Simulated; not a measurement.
Geometry relaxation, with input and output: AlH2ClOF2

The run: geometry relaxation of AlH2ClOF2. Method and program: RKS PBE0-D4/6-31G*.

The input holds or restrains some coordinates. It belongs to a series of runs on one base structure; here: pulled along the bonds that form and break, towards end B.

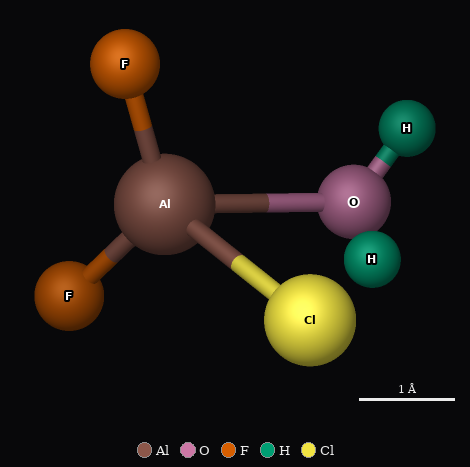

Fig. 1: The structure as given in the input (ball-and-stick view, seen at a tilt). Sticks mark near contacts.

Input:
```yaml
crystal:
  periodic: [false, false, false]
  atoms:
    - { symbol: Al, position_ang: [-0.4441, -0.8587, 0.1608] }
    - { symbol: O, position_ang: [-0.2087, 1.1649, -0.614] }
    - { symbol: F, position_ang: [-0.9128, -1.8838, -1.0218] }
    - { symbol: F, position_ang: [-1.0895, -0.8446, 1.6654] }
    - { symbol: H, position_ang: [0.9862, 0.8358, -0.3334] }
    - { symbol: Cl, position_ang: [2.1081, -0.3699, 0.2719] }
    - { symbol: H, position_ang: [-0.4391, 1.9564, -0.1288] }
basis:
  gaussian: { orbitals: "6-31G*" }
hamiltonian:
  xc: pbe0
  dispersion: d4
relax:
  f_tol: 0.15
  max_steps: 25
  restrain:
    - { distance: [0, 5], at: 2.23, k: 30.0 }
    - { distance: [4, 1], at: 0.97, k: 30.0 }
    - { distance: [0, 1], at: 3.17, k: 30.0 }
    - { distance: [4, 5], at: 2.63, k: 30.0 }
output:
  orbitals: {}
```

Hardware: 2 threads of AMD EPYC 7571, 16 GiB of memory available, shared host.

Command:
```bash
dft run input.yaml --threads 2 --pin off --max-ram 3072MiB --backend cpu --events-out ev --progress --plain --runs-dir out
```

Output:
```
The last accepted step is kept in [file] (removed where the run ends without a failure and the disk answers)
Engine: dft, x86_64-unknown-linux-gnu
Functional definition: PBE0
  parameter a = 0.25
  parameter kappa = 0.804
  parameter beta = 0.06672455060314922
  exchange = (1 - a)*pbe_x(kappa = kappa, mu = beta*pi^2/3) + a*exact_x
  correlation = pbe_c(beta = beta)
829 factors; integrals over basis functions are off by at most 5.9e-4 eV
mean field evaluation 1: about -26616.4005 eV, gradient 6.0e1 eV
mean field evaluation 2: about -26607.1416 eV, gradient 9.7e1 eV
mean field evaluation 4: about -26622.3326 eV, gradient 3.2e0 eV
mean field evaluation 8: about -26622.3677 eV, gradient 3.2e-2 eV
mean field -26622.36773444 eV, -978.3539689518 hartree, gradient 2.0e-5 eV, S^2 0.000000; 0 other end points of the search recorded, 0 dependent functions left out
the calculation of the forces begins
reference -26622.36776974 eV, -978.3539702488 hartree; 29, 29 occupied and 58, 58 virtual orbitals, 829 factors
relax step   1: F+E_penalty+E_count = -26622.47857052 eV  Δ(F+E_penalty+E_count) = +0.000e0 eV  max|allowed force component| = 3.454e0 eV/Å  E_restraint = 29.62803503 eV  max|allowed force component, restraints' pulls added| = 2.762e1 eV/Å  Δτ_max = 0.0000 Å  (25 SCF iters, accepted)
  distance Al 0 - Cl 5 = 2.6010 Å
  distance H 4 - O 1 = 1.2708 Å
  distance Al 0 - O 1 = 2.1796 Å
  distance H 4 - Cl 5 = 1.7546 Å
these checks for a lower state are left out or cut short: starts, cluster_reference, orbital_swaps, neighbouring_geometries, increment
829 factors; integrals over basis functions are off by at most 4.0e-4 eV
mean field evaluation 16: about -26621.8018 eV, gradient 1.3e1 eV
mean field -26622.56703284 eV, -978.3612930330 hartree, gradient 9.9e-6 eV, S^2 0.000000; 0 other end points of the search recorded, 0 dependent functions left out
the calculation of the forces begins
reference -26622.56706762 eV, -978.3612943110 hartree; 29, 29 occupied and 58, 58 virtual orbitals, 829 factors
relax step   2: F+E_penalty+E_count = -26622.67988759 eV  Δ(F+E_penalty+E_count) = -2.013e-1 eV  max|allowed force component| = 3.939e0 eV/Å  E_restraint = 13.46097298 eV  max|allowed force component, restraints' pulls added| = 1.673e1 eV/Å  Δτ_max = 0.1949 Å  (28 SCF iters, accepted)
  distance Al 0 - Cl 5 = 2.5054 Å
  distance H 4 - O 1 = 1.1028 Å
  distance Al 0 - O 1 = 2.4767 Å
  distance H 4 - Cl 5 = 2.0615 Å
these checks for a lower state are left out or cut short: starts, cluster_reference, orbital_swaps, neighbouring_geometries, increment
829 factors; integrals over basis functions are off by at most 4.0e-4 eV
mean field -26622.80255881 eV, -978.3699484525 hartree, gradient 1.2e-5 eV, S^2 0.000000; 0 other end points of the search recorded, 0 dependent functions left out
the calculation of the forces begins
reference -26622.80259292 eV, -978.3699497061 hartree; 29, 29 occupied and 58, 58 virtual orbitals, 829 factors
relax step   3: F+E_penalty+E_count = -26622.91800395 eV  Δ(F+E_penalty+E_count) = -2.381e-1 eV  max|allowed force component| = 2.449e0 eV/Å  E_restraint = 3.73024832 eV  max|allowed force component, restraints' pulls added| = 9.254e0 eV/Å  Δτ_max = 0.1950 Å  (28 SCF iters, accepted)
  distance Al 0 - Cl 5 = 2.3776 Å
  distance H 4 - O 1 = 0.9618 Å
  distance Al 0 - O 1 = 2.7806 Å
  distance H 4 - Cl 5 = 2.3557 Å
these checks for a lower state are left out or cut short: starts, cluster_reference, orbital_swaps, neighbouring_geometries, increment
829 factors; integrals over basis functions are off by at most 6.0e-4 eV
mean field evaluation 32: about -26622.9085 eV, gradient 2.8e-1 eV
mean field -26622.90886369 eV, -978.3738550847 hartree, gradient 2.5e-5 eV, S^2 0.000000; 0 other end points of the search recorded, 0 dependent functions left out
the calculation of the forces begins
reference -26622.90889776 eV, -978.3738563367 hartree; 29, 29 occupied and 58, 58 virtual orbitals, 829 factors
relax step   4: F+E_penalty+E_count = -26623.02147559 eV  Δ(F+E_penalty+E_count) = -1.035e-1 eV  max|allowed force component| = 2.186e0 eV/Å  E_restraint = 0.14457289 eV  max|allowed force component, restraints' pulls added| = 3.192e0 eV/Å  Δτ_max = 0.1943 Å  (28 SCF iters, accepted)
  distance Al 0 - Cl 5 = 2.2046 Å
  distance H 4 - O 1 = 0.9310 Å
  distance Al 0 - O 1 = 3.0846 Å
  distance H 4 - Cl 5 = 2.6170 Å
these checks for a lower state are left out or cut short: starts, cluster_reference, orbital_swaps, neighbouring_geometries, increment
829 factors; integrals over basis functions are off by at most 6.1e-4 eV
mean field -26622.97223751 eV, -978.3761840297 hartree, gradient 1.3e-5 eV, S^2 0.000000; 0 other end points of the search recorded, 0 dependent functions left out
the calculation of the forces begins
reference -26622.97227205 eV, -978.3761852992 hartree; 29, 29 occupied and 58, 58 virtual orbitals, 829 factors
relax step   5: F+E_penalty+E_count = -26623.08360928 eV  Δ(F+E_penalty+E_count) = -6.213e-2 eV  max|allowed force component| = 2.415e0 eV/Å  E_restraint = 0.04711669 eV  max|allowed force component, restraints' pulls added| = 1.284e0 eV/Å  Δτ_max = 0.1989 Å  (27 SCF iters, accepted)
  distance Al 0 - Cl 5 = 2.1827 Å
  distance H 4 - O 1 = 0.9617 Å
  distance Al 0 - O 1 = 3.1486 Å
  distance H 4 - Cl 5 = 2.6493 Å
these checks for a lower state are left out or cut short: starts, cluster_reference, orbital_swaps, neighbouring_geometries, increment
829 factors; integrals over basis functions are off by at most 5.8e-4 eV
mean field -26622.97825215 eV, -978.3764050636 hartree, gradient 1.0e-5 eV, S^2 0.000000; 0 other end points of the search recorded, 0 dependent functions left out
the calculation of the forces begins
reference -26622.97828697 eV, -978.3764063432 hartree; 29, 29 occupied and 58, 58 virtual orbitals, 829 factors
relax step   6: F+E_penalty+E_count = -26623.08936108 eV  Δ(F+E_penalty+E_count) = -5.752e-3 eV  max|allowed force component| = 1.715e0 eV/Å  E_restraint = 0.03667762 eV  max|allowed force component, restraints' pulls added| = 1.513e0 eV/Å  Δτ_max = 0.1945 Å  (28 SCF iters, accepted)
  distance Al 0 - Cl 5 = 2.1917 Å
  distance H 4 - O 1 = 0.9810 Å
  distance Al 0 - O 1 = 3.1419 Å
  distance H 4 - Cl 5 = 2.6384 Å
these checks for a lower state are left out or cut short: starts, cluster_reference, orbital_swaps, neighbouring_geometries, increment
829 factors; integrals over basis functions are off by at most 5.8e-4 eV
mean field -26623.05309088 eV, -978.3791553362 hartree, gradient 1.1e-5 eV, S^2 0.000000; 0 other end points of the search recorded, 0 dependent functions left out
the calculation of the forces begins
reference -26623.05312602 eV, -978.3791566278 hartree; 29, 29 occupied and 58, 58 virtual orbitals, 829 factors
relax step   7: F+E_penalty+E_count = -26623.16346930 eV  Δ(F+E_penalty+E_count) = -7.411e-2 eV  max|allowed force component| = 1.288e0 eV/Å  E_restraint = 0.03538263 eV  max|allowed force component, restraints' pulls added| = 1.068e-1 eV/Å  Δτ_max = 0.2000 Å  (27 SCF iters, accepted)
  distance Al 0 - Cl 5 = 2.1862 Å
  distance H 4 - O 1 = 0.9690 Å
  distance Al 0 - O 1 = 3.1497 Å
  distance H 4 - Cl 5 = 2.6347 Å
829 factors; integrals over basis functions are off by at most 5.8e-4 eV
mean field evaluation 64: about -26623.0369 eV, gradient 5.3e-1 eV
```

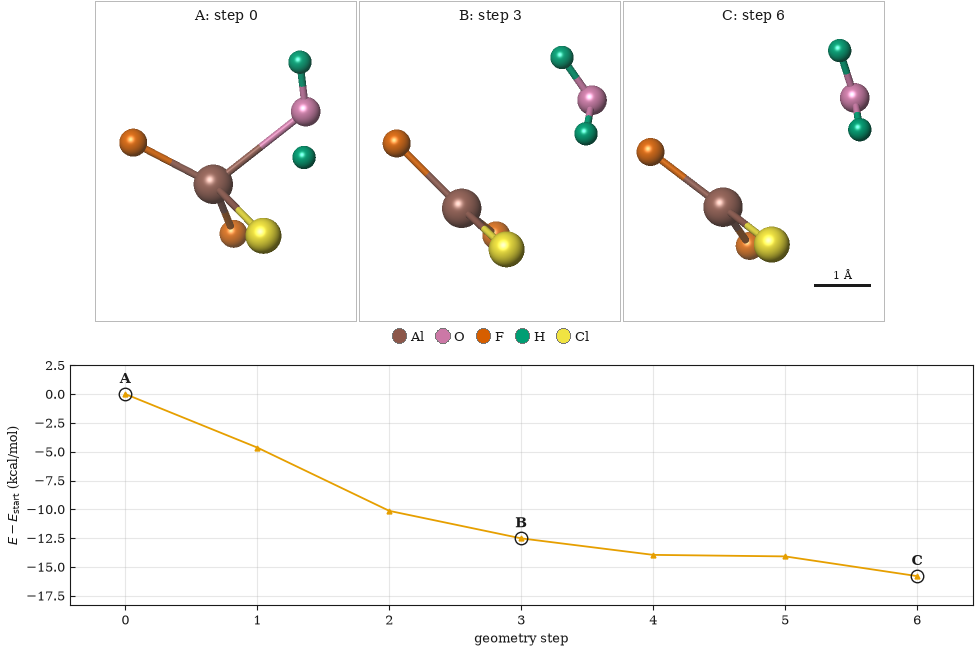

Fig. 2: Frames of the restrained relaxation (ball-and-stick view, seen at a tilt) above the curves, on which the letters mark them (the first geometry is step 0 here and step 1 in the log).

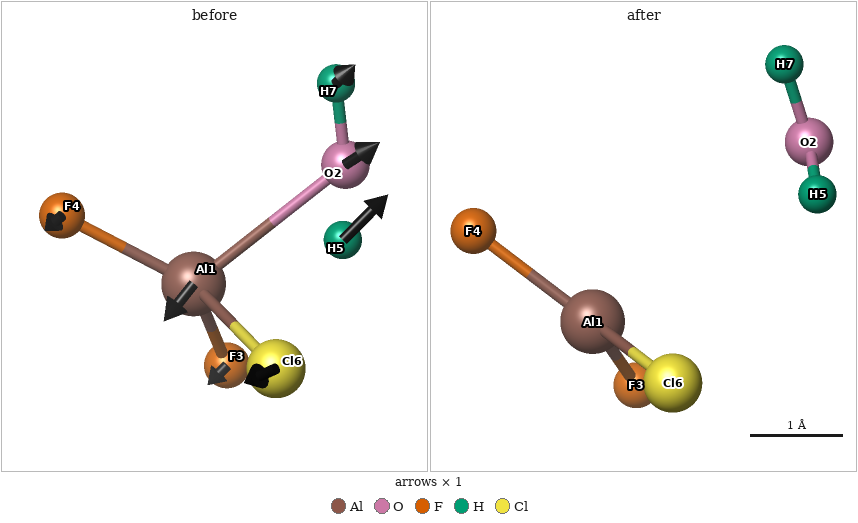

Fig. 3: Before (left) and after (right) the restrained relaxation, at one scale (ball-and-stick view, seen at a tilt). The black arrows give the displacements, at true length. The energy falls by 15.8 kcal/mol in 6 geometry steps. The largest force component goes from 3.5 to 1.3 eV/Å. H5 moves most after the best rigid fit: 0.70 Å. Largest moves by element: H 0.70 Å, Al 0.53 Å, Cl 0.50 Å, O 0.49 Å, F 0.31 Å. Among the contacts that change: Al1–O2 2.180 → 3.150 Å, Al1–Cl6 2.601 → 2.186 Å, O2–H5 1.271 → 0.969 Å, O2–H7 0.957 → 0.963 Å. New bonds form: O2–H5 (1.27 → 0.97 Å). Bonds break: Al1–O2 (2.18 → 3.15 Å). Among the angles that change: F4–Al1–Cl6 110.2° → 118.9°, F3–Al1–Cl6 115.5° → 119.5°, F3–Al1–F4 123.9° → 120.7°. (Atoms are counted from 1 in the order of the input.)

```
mean field -26623.05309088 eV, -978.3791553362 hartree, gradient 1.1e-5 eV, S^2 0.000000; 1 other end points of the search recorded, 0 dependent functions left out
the calculation of the forces begins
reference -26623.05312602 eV, -978.3791566278 hartree; 29, 29 occupied and 58, 58 virtual orbitals, 829 factors
Total energy: -26623.16350444 eV, -978.3832129599 hartree
Atom 0 at    -0.260696    -1.327234     0.357619 Å, force     1.287791     0.817684    -0.270894 eV/Å
Atom 1 at    -0.097287     1.608599    -0.771340 Å, force     0.011221    -0.617938     0.161801 eV/Å
Atom 2 at    -0.859399    -2.183716    -0.903301 Å, force     0.013349     0.045648     0.045886 eV/Å
Atom 3 at    -1.137791    -1.130429     1.726372 Å, force    -0.001293     0.055087    -0.022411 eV/Å
Atom 4 at     0.852130     1.483796    -0.622990 Å, force    -0.039764     0.039598    -0.081599 eV/Å
Atom 5 at     1.847586    -0.748922     0.359768 Å, force    -1.189578    -0.442820     0.060451 eV/Å
Atom 6 at    -0.344444     2.298006    -0.146028 Å, force    -0.081727     0.102741     0.106765 eV/Å
Dipole moment:     0.081692     0.390969     0.190214 e Å
```

Trajectory as extended XYZ (Å, eV, eV/Å), 7 frames, from step=1 to step=7:
```
7
Properties=species:S:1:pos:R:3:forces:R:3 step=1 energy=-26622.47857
Al   -0.4441   -0.8587    0.1608    1.7445   2.3303  -0.4620
O    -0.2087    1.1649   -0.6140    2.7047  -3.4543   0.6493
F    -0.9128   -1.8838   -1.0218    0.0640  -0.0036  -0.0139
F    -1.0895   -0.8446    1.6654   -0.0200   0.0000  -0.0172
H     0.9862    0.8358   -0.3334   -2.3416   0.9949  -0.5515
Cl    2.1081   -0.3699    0.2719   -2.0176  -0.2105  -0.2407
H    -0.4391    1.9564   -0.1288   -0.1339   0.3432   0.6360
7
Properties=species:S:1:pos:R:3:forces:R:3 step=2 energy=-26622.67989
Al   -0.3492   -0.9972    0.2248    2.2142   1.6997  -0.4862
O    -0.1559    1.2966   -0.6889    3.0677  -3.9392   0.1075
F    -0.9157   -1.8900   -1.0238    0.0849  -0.0151   0.1087
F    -1.0952   -0.8477    1.6732   -0.0243   0.0004  -0.0174
H     0.8546    0.9644   -0.3976   -2.7264   1.7125  -0.8265
Cl    2.1057   -0.5065    0.3242   -2.4195  -0.5568  -0.1148
H    -0.4442    1.9804   -0.1118   -0.1965   1.0985   1.2287
7
Properties=species:S:1:pos:R:3:forces:R:3 step=3 energy=-26622.91800
Al   -0.2489   -1.1484    0.2961    1.8209   1.3353  -0.6092
O    -0.1142    1.4189   -0.7634   -0.4481  -1.6096  -0.4691
F    -0.9129   -1.8884   -1.0218    0.3209   0.0611   0.5245
F    -1.0960   -0.8456    1.6740    0.1872  -0.1298  -0.2276
H     0.7478    1.1102   -0.4686    0.7459   0.4150   0.0923
Cl    2.0735   -0.6452    0.3742   -2.4490  -0.6814  -0.0470
H    -0.4490    1.9987   -0.0904   -0.1778   0.6093   0.7361
7
Properties=species:S:1:pos:R:3:forces:R:3 step=4 energy=-26623.02148
Al   -0.1721   -1.2825    0.3572    0.7520   1.1274  -0.5659
O    -0.1052    1.5619   -0.8342   -2.1859  -0.0004  -0.0433
F    -0.8859   -1.9122   -0.9963    0.3744  -0.0204   0.6155
F    -1.0775   -0.8629    1.6737    0.2832  -0.2511  -0.3007
H     0.7393    1.2806   -0.5615    2.1445  -0.3407   0.5272
Cl    1.9787   -0.8032    0.4236   -1.4974  -0.4957  -0.0142
H    -0.4771    2.0184   -0.0624    0.1292  -0.0190  -0.2187
7
Properties=species:S:1:pos:R:3:forces:R:3 step=5 energy=-26623.08361
Al   -0.2286   -1.2690    0.3268    2.4147   1.2625   0.1380
O    -0.0809    1.6504   -0.8432   -0.5646  -0.6203   0.3484
F    -0.8710   -2.0768   -0.8858   -0.5865  -0.8353  -1.2843
F    -1.0872   -0.9845    1.6548   -0.6110   0.2995   0.9412
H     0.8099    1.3950   -0.5861    0.4376   0.1356   0.0476
Cl    1.9039   -0.8089    0.3961   -1.2245  -0.2875  -0.0578
H    -0.4459    2.0939   -0.0624    0.1343   0.0456  -0.1332
7
Properties=species:S:1:pos:R:3:forces:R:3 step=6 energy=-26623.08936
Al   -0.2117   -1.3636    0.3397    1.5053   1.5135   0.0564
O    -0.1308    1.5722   -0.7765    0.1244   0.7763   1.7149
F    -0.8711   -2.1578   -0.9053   -0.1563  -0.4486  -0.4537
F    -1.1117   -0.9530    1.6378   -0.0817  -0.0751   0.2241
H     0.8130    1.4227   -0.5548   -0.4762   0.1072  -0.2898
Cl    1.9054   -0.7971    0.3620   -1.2575  -0.5281   0.0131
H    -0.3930    2.2767   -0.1028    0.3420  -1.3452  -1.2650
7
Properties=species:S:1:pos:R:3:forces:R:3 step=7 energy=-26623.16347
Al   -0.2607   -1.3272    0.3576    1.2878   0.8177  -0.2709
O    -0.0973    1.6086   -0.7713    0.0112  -0.6179   0.1618
F    -0.8594   -2.1837   -0.9033    0.0133   0.0456   0.0459
F    -1.1378   -1.1304    1.7264   -0.0013   0.0551  -0.0224
H     0.8521    1.4838   -0.6230   -0.0398   0.0396  -0.0816
Cl    1.8476   -0.7489    0.3598   -1.1896  -0.4428   0.0605
H    -0.3444    2.2980   -0.1460   -0.0817   0.1027   0.1068
```

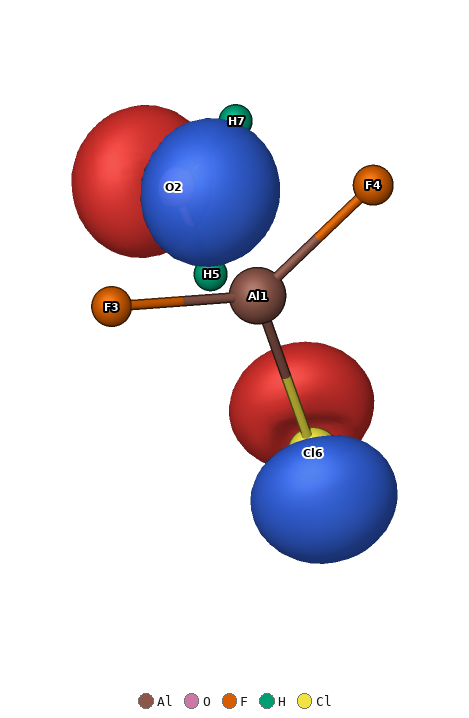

Fig. 4: One frontier orbital at ±0.2 Å⁻³ᐟ² (blue and red are the two phases), seen at an oblique angle. The HOMO, at −9.23 eV.

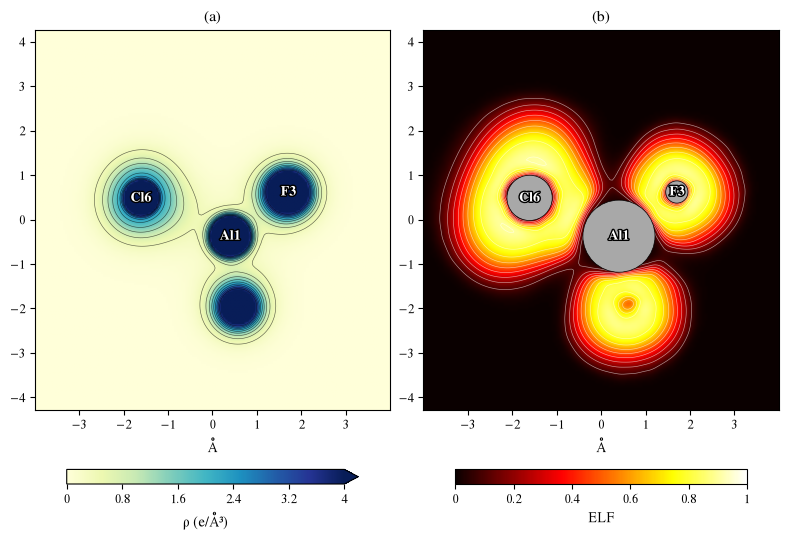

Fig. 5: (a) total electron density; (b) electron localisation function on the plane of atoms F3, Al1 and Cl6. Grey discs, where drawn, cover atomic cores. The section cuts through Al, F and Cl sites. Al–F (1.64 Å): ρ at the midpoint is about 0.9 e/Å³; the ELF peaks at about 0.80 in the valence shell of F, 0.6 Å from its nucleus, and is about 0.30 at the midpoint. Al–Cl (2.19 Å): ρ at the midpoint is about 0.64 e/Å³; the ELF peaks at about 0.90 in the valence shell of Cl, 1.0 Å from its nucleus, and is about 0.85 at the midpoint.

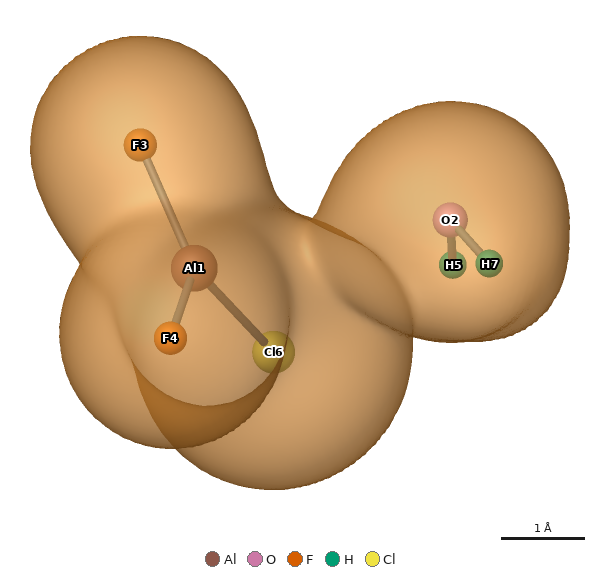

Fig. 6: Isosurface of the electron density at 0.04 e/Å³ (orange), seen from the side. At this value the surface is in one piece. On the grid the lowest density along these lines, outside the cores, is 0.05 e/Å³ (Al···O, 3.15 Å), 0.76 e/Å³ (Al–F, 1.64 Å), 0.44 e/Å³ (Al–Cl, 2.19 Å) and 2.3 e/Å³ (O–H, 0.96 Å).

Results in brief:

| quantity | value |
| --- | --- |
| outcome | converged under the restraints of the input |
| total energy | −26623.1635 eV |
| mean-field energy | −26623.0531 eV |
| largest force (length of the vector) at the end, held atoms and coordinates included | 1.549 eV/Å |
| wall time | 37 s (CPU time 70 s) |
| peak memory | 0.19 GiB |
